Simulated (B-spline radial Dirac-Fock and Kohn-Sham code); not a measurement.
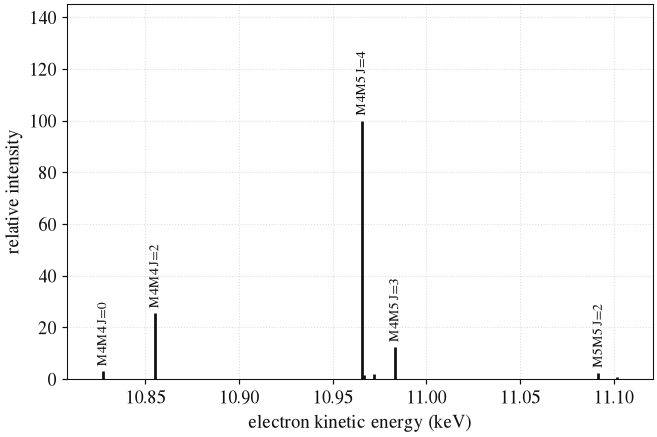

The Auger multiplet of an L2 hole with both final holes in M45, lines labelled by the leading pair of holes and J, as sticks. Kinetic energies count from the vacuum level; very weak lines are left out. Lines are named by their largest jj component, which in light atoms can differ from the customary names. It refers to At²⁺, configuration [Xe] 4f14 5d10 6s2 6p3. The calculation used Dirac–Fock ΔSCF energies in intermediate coupling of the two holes, Coulomb rates, valence shells as spectators (a B-spline radial atomic code).

Q: Which line is strongest?

A: L2-M4M5 J=4 at 10.97 keV, 68 % of the multiplet.

Timing: the calculation behind this needed 68 s on one thread of Arm Neoverse V1. The host was shared with other jobs, which can slow a run.
